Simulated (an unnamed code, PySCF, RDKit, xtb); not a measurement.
# Solving AlSiH3ClOF, step by step, part 3 of 3

Only the formula AlSiH3ClOF is given. Aim: find the structure of lowest free energy at 298.15 K, then its properties.

xtb, the unnamed code and PySCF; isolated molecules. Earlier steps stand in the parts before.

## Step 15: Frequencies after a tight-binding relaxation (GFN2-xTB)

start.xyz reads:

```xyz
8
c299a
Al     1.360811    -0.253827     0.582694
Cl     2.050023    -1.872988    -0.517271
F      2.472524     0.688435     1.360600
O     -0.268099     0.102699     0.690405
Si    -1.863938     0.502490     0.843741
H     -2.123139     1.044495     2.210198
H     -2.220658     1.537166    -0.171313
H     -2.710317    -0.708143     0.630115
```

Launch:

```sh
$ xtb start.xyz --gfn 2 --ohess tight
```

The log of the run, shortened:

```text
[...]
         ::                     SUMMARY                     ::
         :::::::::::::::::::::::::::::::::::::::::::::::::::::
         :: total energy             -17.951138696181 Eh    ::
         :: gradient norm              0.000202624038 Eh/a0 ::
         :: HOMO-LUMO gap              3.898128890834 eV    ::
         ::.................................................::
         :: SCC energy               -18.032967393937 Eh    ::
         :: -> isotropic ES            0.091592470110 Eh    ::
         :: -> anisotropic ES          0.002299967084 Eh    ::
         :: -> anisotropic XC         -0.004516867866 Eh    ::
         :: -> dispersion             -0.004994467574 Eh    ::
         :: repulsion energy           0.081828697756 Eh    ::
         :: add. restraining           0.000000000000 Eh    ::
         :: total charge               0.000000000000 e     ::
         :::::::::::::::::::::::::::::::::::::::::::::::::::::
[...]
          | TOTAL ENERGY              -17.951138696237 Eh   |
          | TOTAL ENTHALPY            -17.910207305862 Eh   |
          | TOTAL FREE ENERGY         -17.953343544534 Eh   |
          | GRADIENT NORM               0.000202508930 Eh/α |
[...]
```

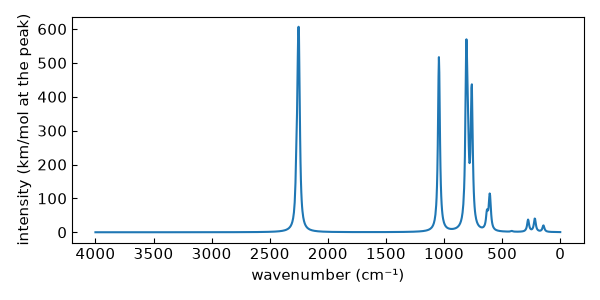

Harmonic infrared spectrum, unscaled, lines broadened by 10 cm⁻¹.

## Step 16: Electronic excitations (TD-CAM-B3LYP/def2-SVPD)

An in-house driver calls PySCF's response routines at TD-CAM-B3LYP/def2-SVPD; it has no typed input.

The log of the run:

```text
coarse grid: 8904 points
cycle   1  E = -1168.4791974408  dE =  1.725e-01  |g| = 9.183e-01  |ddm| = 3.889e+00
cycle   2  E = -1168.3354237009  dE =  1.438e-01  |g| = 1.313e+00  |ddm| = 2.357e+00
cycle   3  E = -1168.6396316713  dE = -3.042e-01  |g| = 7.341e-02  |ddm| = 1.123e+00
cycle   4  E = -1168.6407327577  dE = -1.101e-03  |g| = 3.970e-02  |ddm| = 1.782e-01
cycle   5  E = -1168.6410417831  dE = -3.090e-04  |g| = 1.191e-02  |ddm| = 5.196e-02
cycle   6  E = -1168.6410665523  dE = -2.477e-05  |g| = 2.540e-03  |ddm| = 1.657e-02
cycle   7  E = -1168.6410680995  dE = -1.547e-06  |g| = 3.902e-04  |ddm| = 4.171e-03
final grid: 74496 points
cycle   8  E = -1168.7869741188  dE = -9.137e-06  |g| = 2.383e-03  |ddm| = 2.841e-02
cycle   9  E = -1168.7869738758  dE =  2.430e-07  |g| = 2.844e-03  |ddm| = 4.781e-03
cycle  10  E = -1168.7869751614  dE = -1.286e-06  |g| = 2.492e-04  |ddm| = 2.239e-03
cycle  11  E = -1168.7869751744  dE = -1.301e-08  |g| = 8.568e-05  |ddm| = 5.753e-04
cycle  12  E = -1168.7869751761  dE = -1.706e-09  |g| = 3.008e-05  |ddm| = 1.670e-04
cycle  13  E = -1168.7869751763  dE = -1.719e-10  |g| = 1.192e-05  |ddm| = 4.194e-05
converged SCF energy = -1168.7869751763

Static polarisability (au): isotropic 63.499, principal 55.928 61.212 73.358

Singlet excitations
state   eV       nm        f      main configurations
  1   6.8035    182.2   0.00652   H->L 0.83
  2   6.9598    178.1   0.00034   H-1->L 0.82
  3   7.3246    169.3   0.02974   H-2->L 0.83
  4   7.4545    166.3   0.04223   H-3->L 0.85
  5   7.8259    158.4   0.00069   H->L+1 0.70, H-2->L+1 0.24
  6   8.3159    149.1   0.00100   H-2->L+1 0.69, H->L+1 0.18
  7   8.3236    149.0   0.06881   H-1->L+1 0.59, H-3->L+1 0.21
  8   8.3780    148.0   0.02604   H->L+3 0.50, H-4->L 0.11

Triplet excitations (Tamm-Dancoff, eV): 6.5364 6.6892 7.0100
```

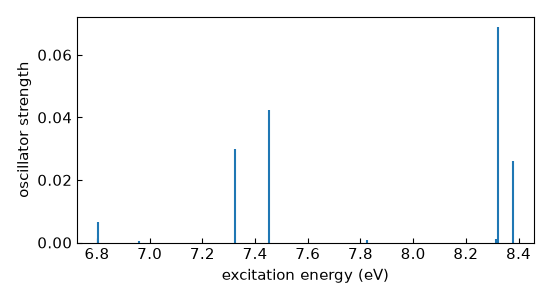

Vertical excitations as sticks.

The roots found:

| excited state | energy (eV) | strength |
| --- | --- | --- |
| 1 | 6.803 | 0.0065 |
| 2 | 6.960 | 0.0003 |
| 3 | 7.325 | 0.0297 |
| 4 | 7.455 | 0.0422 |
| 5 | 7.826 | 0.0007 |
| 6 | 8.316 | 0.0010 |
| 7 | 8.324 | 0.0688 |
| 8 | 8.378 | 0.0260 |

## Step 17: NMR shieldings (GIAO PBE0/pcSseg-1)

An in-house driver calls PySCF's response routines at GIAO PBE0/pcSseg-1; it has no typed input.

The log of the run:

```text
coarse grid: 8904 points
cycle   1  E = -1168.4023909652  dE =  2.533e-01  |g| = 9.779e-01  |ddm| = 2.728e+00
cycle   2  E = -1168.1077476798  dE =  2.946e-01  |g| = 1.620e+00  |ddm| = 1.555e+00
cycle   3  E = -1168.5656181158  dE = -4.579e-01  |g| = 1.211e-01  |ddm| = 1.046e+00
cycle   4  E = -1168.5683081366  dE = -2.690e-03  |g| = 6.186e-02  |ddm| = 1.447e-01
cycle   5  E = -1168.5689056913  dE = -5.976e-04  |g| = 1.622e-02  |ddm| = 3.900e-02
cycle   6  E = -1168.5689496730  dE = -4.398e-05  |g| = 3.100e-03  |ddm| = 1.283e-02
cycle   7  E = -1168.5689512800  dE = -1.607e-06  |g| = 5.685e-04  |ddm| = 2.555e-03
final grid: 74496 points
cycle   8  E = -1168.6123011776  dE = -1.664e-05  |g| = 7.619e-03  |ddm| = 9.425e-03
cycle   9  E = -1168.6122855514  dE =  1.563e-05  |g| = 1.197e-02  |ddm| = 1.058e-02
cycle  10  E = -1168.6123101380  dE = -2.459e-05  |g| = 7.423e-04  |ddm| = 6.888e-03
cycle  11  E = -1168.6123102161  dE = -7.806e-08  |g| = 2.090e-04  |ddm| = 5.761e-04
cycle  12  E = -1168.6123102237  dE = -7.673e-09  |g| = 5.212e-05  |ddm| = 1.685e-04
cycle  13  E = -1168.6123102241  dE = -3.342e-10  |g| = 1.619e-05  |ddm| = 3.636e-05
converged SCF energy = -1168.6123102241

GIAO shielding tensors (ppm)
atom      isotropic    diamagn.    paramagn.     s11        s22        s33       span
  0 Al     478.659     793.992    -315.333    406.495    493.354    536.129    129.635
  1 Cl    1018.162    1148.866    -130.704    968.594    971.786   1114.106    145.512
  2 F      349.255     468.025    -118.770    286.552    317.297    443.917    157.366
  3 O      315.022     396.407     -81.385    300.558    318.412    326.096     25.539
  4 Si     387.951     877.494    -489.544    347.398    348.061    468.393    120.996
  5 H       26.153      27.321      -1.168     22.829     24.477     31.152      8.323
  6 H       26.180      28.203      -2.023     22.859     24.508     31.172      8.313
  7 H       26.147      27.958      -1.812     22.780     24.624     31.036      8.257
```

Isotropic shieldings, averaged over atoms that the bond graph makes equivalent (absolute, not shifts):

| atoms | shielding (ppm) |
| --- | --- |
| Al1 | 478.7 |
| Cl2 | 1018.2 |
| F3 | 349.3 |
| O4 | 315.0 |
| Si5 | 388.0 |
| H6, H7, H8 | 26.16 |

## Step 18: The cation at the same geometry (PBE0/def2-TZVPD)

input.yaml reads:

```yaml
crystal:
  periodic: [false, false, false]
  atoms:
    - symbol: Al
      position_ang: [1.360811, -0.253827, 0.582694]
    - symbol: Cl
      position_ang: [2.050023, -1.872988, -0.517271]
    - symbol: F
      position_ang: [2.472524, 0.688435, 1.360600]
    - symbol: O
      position_ang: [-0.268099, 0.102699, 0.690405]
    - symbol: Si
      position_ang: [-1.863938, 0.502490, 0.843741]
    - symbol: H
      position_ang: [-2.123139, 1.044495, 2.210198]
    - symbol: H
      position_ang: [-2.220658, 1.537166, -0.171313]
    - symbol: H
      position_ang: [-2.710317, -0.708143, 0.630115]
basis:
  gaussian:
    orbitals: def2-TZVPD
total_charge: 1
hamiltonian:
  xc: {name: PBE0}
magnetization:
  spin_polarized: true
  initial_magnetization: 1
```

Launch:

```sh
$ dft run input.yaml --threads 1 --pin off --max-ram 2610MiB --events-out events.jsonl --progress --plain --runs-dir runs
```

The log of the run, shortened:

```text
Warning: RAYON_NUM_THREADS=1 ignored (pool sized by the plan → 1); use --threads N
[... 2 set-up lines as earlier in the session ...]
[...]
1432 factors; their error is unknown
[...]
mean field -31793.21360345 eV, -1168.3790497127 hartree, gradient 6.1e-6 eV, S^2 0.758633; 5 other end points of the search recorded, 0 dependent functions left out
reference -31793.21365104 eV, -1168.3790514615 hartree; 32, 31 occupied and 207, 208 virtual orbitals, 1432 factors
Total energy: -31793.21365104 eV, -1168.3790514615 hartree
```

It took 4.8 min on 1 thread of AMD EPYC (Zen 3), shared host; peak memory 0.71 GiB.

Difference from the parent: 11.07 eV.

## Step 19: The anion at the same geometry (PBE0/def2-TZVPD)

input.yaml reads:

```yaml
crystal:
  periodic: [false, false, false]
  atoms:
    - {symbol: Al, position_ang: [1.360811, -0.253827, 0.582694]}
    - {symbol: Cl, position_ang: [2.050023, -1.872988, -0.517271]}
    - {symbol: F, position_ang: [2.472524, 0.688435, 1.360600]}
    - {symbol: O, position_ang: [-0.268099, 0.102699, 0.690405]}
    - {symbol: Si, position_ang: [-1.863938, 0.502490, 0.843741]}
    - {symbol: H, position_ang: [-2.123139, 1.044495, 2.210198]}
    - {symbol: H, position_ang: [-2.220658, 1.537166, -0.171313]}
    - {symbol: H, position_ang: [-2.710317, -0.708143, 0.630115]}
basis:
  gaussian: {orbitals: def2-TZVPD}
total_charge: -1
magnetization: {spin_polarized: true, initial_magnetization: 1}
hamiltonian: {xc: {name: PBE0}}
scf: {lower_state_search: off}
```

Launch:

```sh
$ dft run input.yaml --threads 1 --pin off --max-ram 2610MiB --events-out events.jsonl --progress --plain --runs-dir runs
```

The log of the run, shortened:

```text
Warning: RAYON_NUM_THREADS=1 ignored (pool sized by the plan → 1); use --threads N
[... 2 set-up lines as earlier in the session ...]
[...]
1432 factors; their error is unknown
[...]
mean field -31804.42884089 eV, -1168.7912020865 hartree, gradient 9.5e-6 eV, S^2 0.751803; 0 other end points of the search recorded, 0 dependent functions left out
reference -31804.42888909 eV, -1168.7912038579 hartree; 33, 32 occupied and 206, 207 virtual orbitals, 1432 factors
Total energy: -31804.42888909 eV, -1168.7912038579 hartree
Checks for a lower state left out: stability, starts, cluster_reference, orbital_swaps, neighbouring_geometries, increment
```

It took 32 s on 1 thread of AMD EPYC (Zen 3), shared host; peak memory 0.54 GiB.

Parent less the species with the added electron: 0.15 eV.

## Step 20: The triplet at the same geometry (PBE0/def2-TZVPD)

Changes to input.yaml since step 19:

```diff
@@ -13,5 +13,3 @@
   gaussian: {orbitals: def2-TZVPD}
-total_charge: -1
-magnetization: {spin_polarized: true, initial_magnetization: 1}
-hamiltonian: {xc: {name: PBE0}}
-scf: {lower_state_search: off}
+magnetization: {spin_polarized: true, initial_magnetization: 2}
+hamiltonian: {xc: pbe0}
```

Launch:

```sh
$ dft run input.yaml --threads 1 --pin off --max-ram 2610MiB --events-out events.jsonl --progress --plain --runs-dir runs
```

The log of the run:

```text
Warning: RAYON_NUM_THREADS=1 ignored (pool sized by the plan → 1); use --threads N
[... 2 set-up lines as earlier in the session ...]
  parameter a = 0.25
  parameter kappa = 0.804
  parameter beta = 0.06672455060314922
  exchange = (1 - a)*pbe_x(kappa = kappa, mu = beta*pi^2/3) + a*exact_x
  correlation = pbe_c(beta = beta)
1432 factors; their error is unknown
mean field evaluation 1: about -31786.9282 eV, gradient 5.2e1 eV
mean field evaluation 2: about -31711.4554 eV, gradient 1.3e2 eV
mean field evaluation 4: about -31793.9602 eV, gradient 3.1e1 eV
mean field evaluation 8: about -31797.9014 eV, gradient 1.8e0 eV
mean field evaluation 16: about -31797.9845 eV, gradient 2.5e-2 eV
mean field evaluation 32: about -31797.9845 eV, gradient 3.4e-5 eV
```

Wall time 5 min (1 thread of AMD EPYC (Zen 3), shared host).

Time ran out before the run finished.

## Step 21: What came out

The summary covers parts 1 to 3.

```
                                                       quantity                                                                                value
                                         lowest structure found                                                  [F][Al]([Cl])[O][SiH3], singlet, C1
                                                  next finalist                               F[SiH2][O][AlH][Cl], singlet, 5.9 kcal/mol higher in G
                      share at equilibrium, among the finalists                                                                              100.0 %
                                                         funnel  70 starts, 58 minima at GFN2-xTB, 19 screening runs, 2 rescued, 5 relaxed, 3 ranked
harmonic wavenumbers, lowest and highest (PBE0-D3(BJ)/def2-SVP)                                                                      4 and 2245 cm⁻¹
                            rotational constants, same geometry                                                        0.1317, 0.03926, 0.03057 cm⁻¹
                                dipole moment (PBE0/def2-TZVPD)                                                                               1.28 D
                                  HOMO energy (PBE0/def2-TZVPD)                                                                             -9.10 eV
                                  LUMO energy (PBE0/def2-TZVPD)                                                                             -1.43 eV
                                HOMO–LUMO gap (PBE0/def2-TZVPD)                                                                              7.67 eV
                     lowest excitation (TD-CAM-B3LYP/def2-SVPD)                                                                  6.80 eV (f = 0.007)
            lowest triplet excitation, same level, Tamm-Dancoff                                                                              6.54 eV
                                     vertical ionisation energy                                                                             11.07 eV
                                     vertical electron affinity                                                                              0.15 eV
```

**Reading.** The search ends on `[F][Al]([Cl])[O][SiH3]`. Among the finalists first place is clear (5.9 kcal/mol); structures outside the list aren't covered. GFN2-xTB, HF/STO-3G, r2SCAN-D4/def2-SVP, PBE0-D3(BJ)/def2-SVP, HF/def2-SVP and MP2/def2-SVP already put its bonding pattern lowest among the structures in one piece. 3 minima inside the window were never screened. Lowest found is not proven lowest: the search is finite, and each finalist counts with one conformer. Patterns outside the rules of the enumeration were met only by chance.
